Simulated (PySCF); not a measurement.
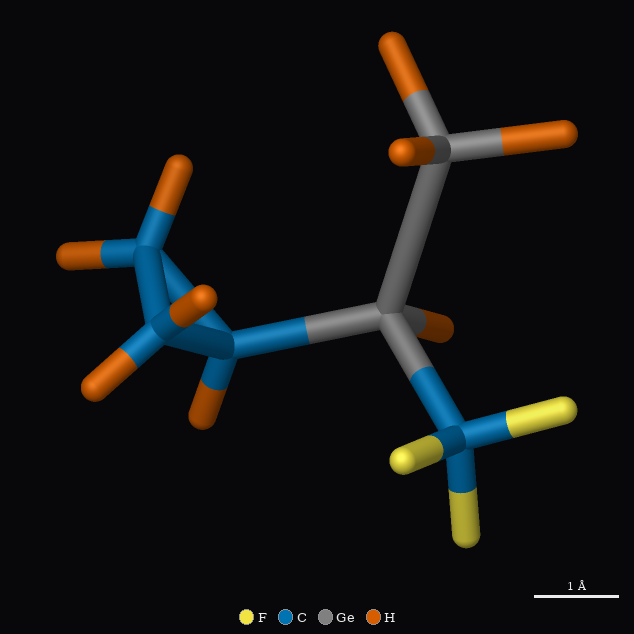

Every bond is drawn as one stick, whatever its order.

The geometry was computed by an optimisation with GFN2-xTB. No frequency run is at hand to confirm it as a minimum.

Give the formula.

C4H9F3Ge2, 18 atoms: 4 carbon, 9 hydrogen, 3 fluorine and 2 germanium.

Name functional groups in it.

Among them: C–F bond.

What is its SMILES?

F[C](F)(F)[Ge@H]([GeH3])[CH]1CC1

Give the symmetry (Schoenflies symbol).

C1.

The parts below concern this one geometry. Atoms keep their numbers from picture to picture.

Shape

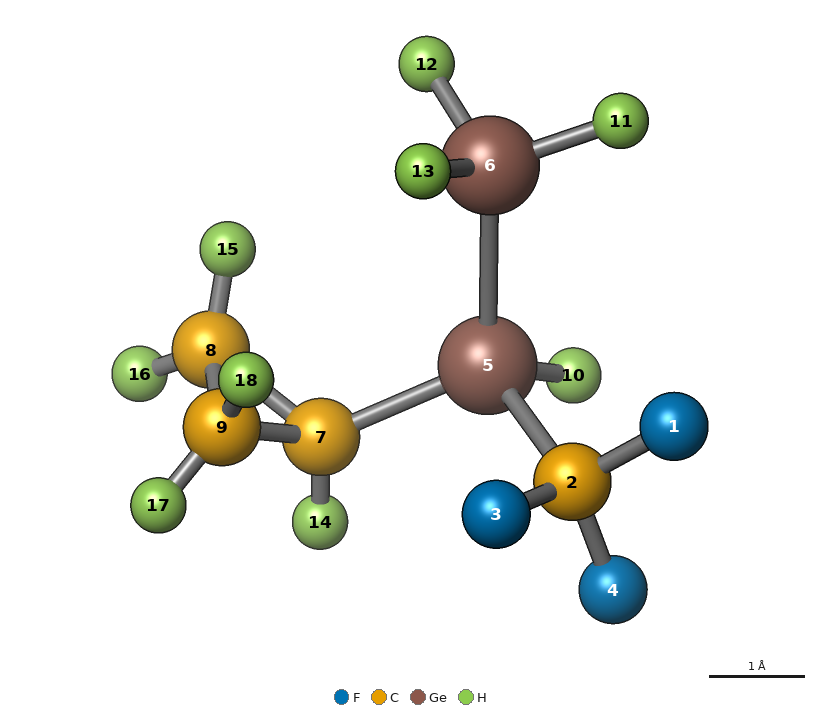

The atoms are numbered. No frequency run is at hand to confirm it as a minimum.

Estimate the angles F1–C2–F3, C2–Ge5–H10, F3–C2–F4, Ge5–C7–C9, C7–Ge5–H10, C7–C8–H15, C7–C8–H16, C7–C9–C8, C7–C9–H17, C8–C9–H18, C9–C7–H14, C9–C8–H16.

```
     angle  degrees
  F1–C2–F3    106.1
C2–Ge5–H10    101.5
  F3–C2–F4    106.6
 Ge5–C7–C9    117.9
C7–Ge5–H10    111.1
 C7–C8–H15    118.1
 C7–C8–H16    118.2
  C7–C9–C8     60.3
 C7–C9–H17    118.2
 C8–C9–H18    118.0
 C9–C7–H14    116.5
 C9–C8–H16    118.7
```

Charges

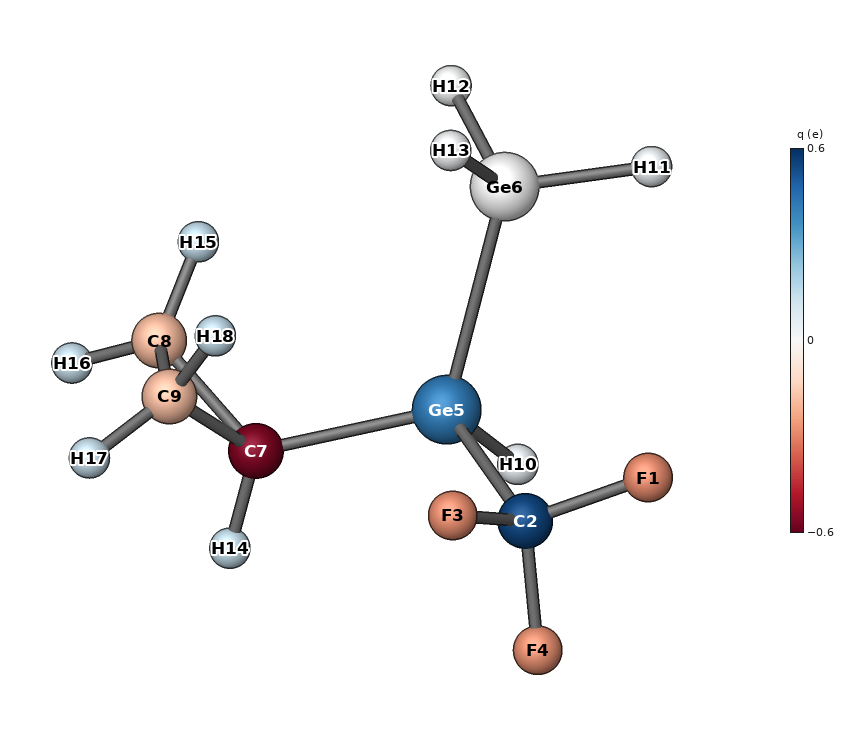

Atoms are coloured by their Mulliken charges. No frequency run is at hand to confirm it as a minimum. Properties computed with PBE0/pcSseg-1, gas phase (PySCF 2.14.0).

Which atom carries the highest charge (most positive or least negative)?

C2 (0.55 e).

And the lowest?

C7 (−0.56 e).

Give the Mulliken charges atom by atom.

```
atom  value (e)
  F1      −0.28
  C2       0.55
  F3      −0.28
  F4      −0.27
 Ge5       0.42
 Ge6       0.00
  C7      −0.56
  C8      −0.18
  C9      −0.18
 H10       0.04
 H11       0.03
 H12       0.01
 H13       0.02
 H14       0.14
 H15       0.14
 H16       0.14
 H17       0.14
 H18       0.14
```

Electronic properties

No frequency run is at hand to confirm it as a minimum. Properties computed with PBE0/pcSseg-1, gas phase (PySCF 2.14.0).

What is the dipole moment?

2.80 D.

Estimate the HOMO energy (Kohn–Sham orbital).

−8.45 eV.

What is the LUMO energy (Kohn–Sham orbital)?

−0.02 eV.

NMR shielding

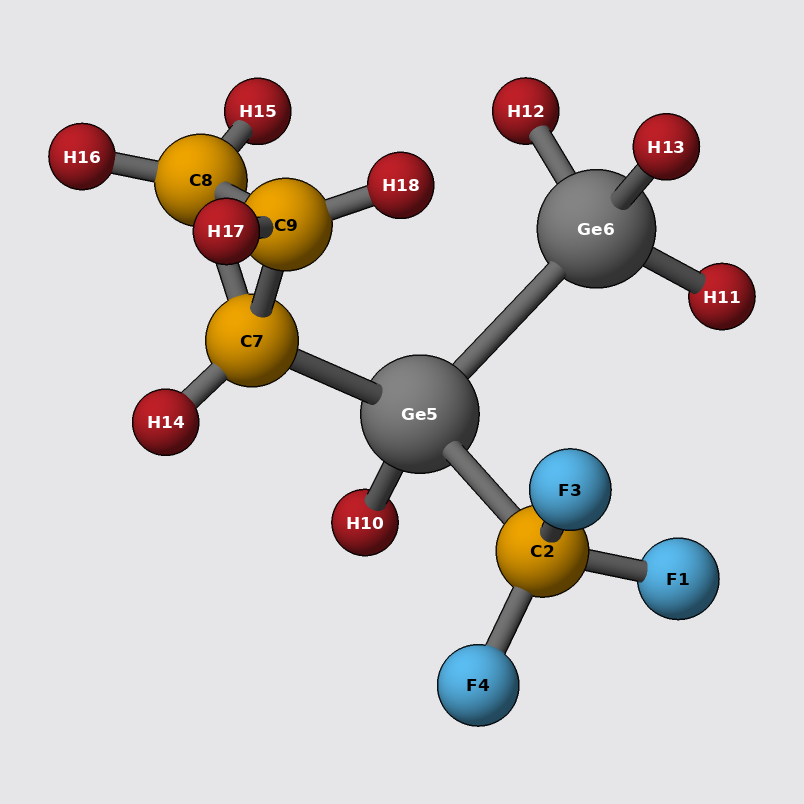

No frequency run is at hand to confirm it as a minimum. Properties computed with GIAO PBE0/pcSseg-1 NMR shielding, non-relativistic, gas phase (PySCF 2.14.0). Principal shieldings σ11 ≤ σ22 ≤ σ33, span Ω = σ33 − σ11, skew κ = 3(σiso − σ22)/Ω.

Give the shielding tensors of the F atoms.

```json
{"atom": "F1", "σ11": "139.5", "σ22": "241.2", "σ33": "324.5", "σiso": "235.1", "Ω": "185.0", "κ": "−0.10"}
{"atom": "F3", "σ11": "144.0", "σ22": "252.3", "σ33": "325.3", "σiso": "240.6", "Ω": "181.3", "κ": "−0.19"}
{"atom": "F4", "σ11": "143.8", "σ22": "241.6", "σ33": "326.9", "σiso": "237.4", "Ω": "183.2", "κ": "−0.07"}
```

Shieldings and span in ppm.

Mulliken values depend strongly on the basis set and can even reverse the polarity of a bond. The geometry is semi-empirical. Around Ge such bond lengths and angles can be off by a tenth of an ångström or more and by several degrees, and values that hang on the shape move with them.

Timing: the PBE0/pcSseg-1 NMR shielding run behind this (18 atoms in its input) took 54 s (wall time) on one thread (processor not recorded).
